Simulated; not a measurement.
## Electronic structure of GeH₆N₂ (SMILES [NH2][GeH2][NH2]) in real space

```
atom    x (Å)    y (Å)    z (Å)
   N  -1.0868   0.6414  -0.8767
  Ge   0.5408   0.2824  -0.0909
   N   0.1976  -1.1432   1.0250
   H  -1.5002  -0.0954  -1.4387
   H  -1.1994   1.5389  -1.3351
   H   0.9497   1.6123   0.5860
   H   1.6691  -0.2155  -1.0253
   H   0.9915  -1.6732   1.3674
   H  -0.4739  -0.9940   1.7710
```

These are results of RKS B3LYP/def2-SVPD, not measurements.

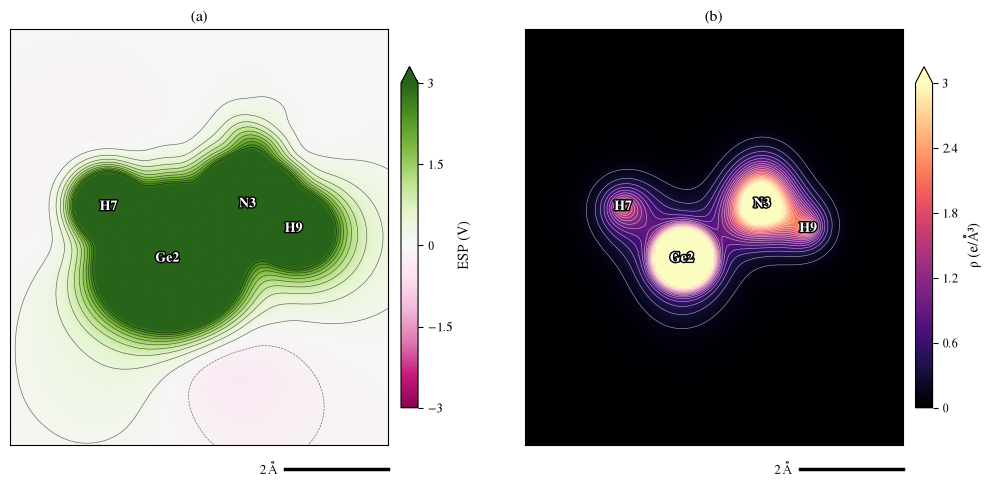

Figure 1. (a) electrostatic potential; (b) total electron density on the plane of atoms Ge2, N3 and H9.

> Interpret the plot.

- Atoms in the plane: Ge, N and H.
- Ge–N (1.84 Å): ρ at the midpoint is about 0.95 e/Å³.
- N–H (1.01 Å): ρ at the midpoint is about 2.8 e/Å³.
- Ge–H (1.55 Å): ρ is about 1 e/Å³ halfway.
- In this plane, outside the dense part of the molecule, the potential is most negative (−0.3 V) near H6 and H7, which lies off the plane.

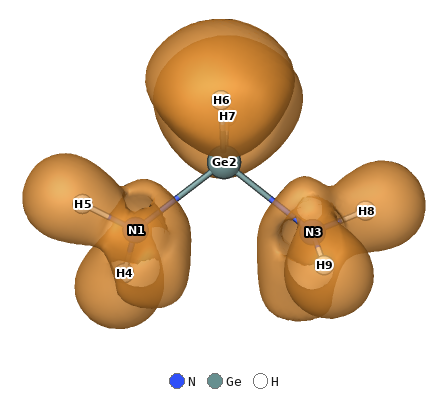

Figure 2. Isosurface of the ELF at 0.75 (orange), seen at a tilt. Core shells and regions of very low density are left out.

> What do the ELF domains correspond to?

The ELF exceeds this value in two regions around hydrogen nuclei and two joined regions spread over several atoms (H, N), in which their bonds and any lone pairs are merged. Along the contacts the grid gives the following. Ge–N (1.84 Å): the ELF peaks at about 0.90 in the valence shell of N, 0.6 Å from its nucleus, and is about 0.50 at the midpoint. N–H (1.01 Å): the ELF climbs to about 1 towards the hydrogen, as it does in any bond to H (an ordinary covalent bond to hydrogen).

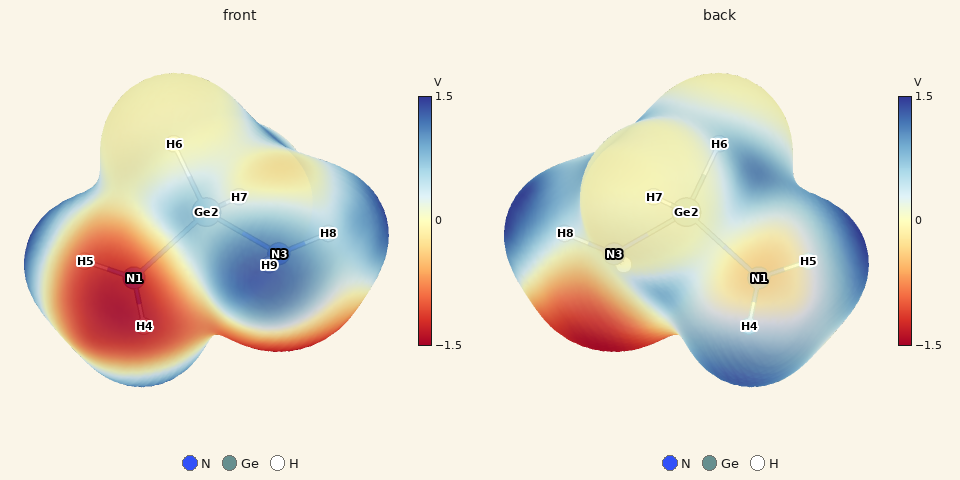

Figure 3. The molecular electrostatic potential painted on the density surface at 0.002 e/bohr³, seen from the front and from behind; the colour scale runs from red (negative) to blue (positive).

> Where is the surface potential most negative and most positive?

The most negative region (about −1.5 V) lies over N1 and N3, the most positive (about +1.4 V) over H5 and H8.

Timing: the B3LYP/def2-SVPD relaxation behind this (9 atoms in its input) took 52 s on 2 threads of Arm Neoverse N1, with a peak memory of 0.31 GiB. Command: `dft run input.yaml --threads 2 --pin off --max-ram 3072MiB --backend cpu --events-out ev --progress --plain --runs-dir out`. The host was shared with other jobs. The program was a development build.
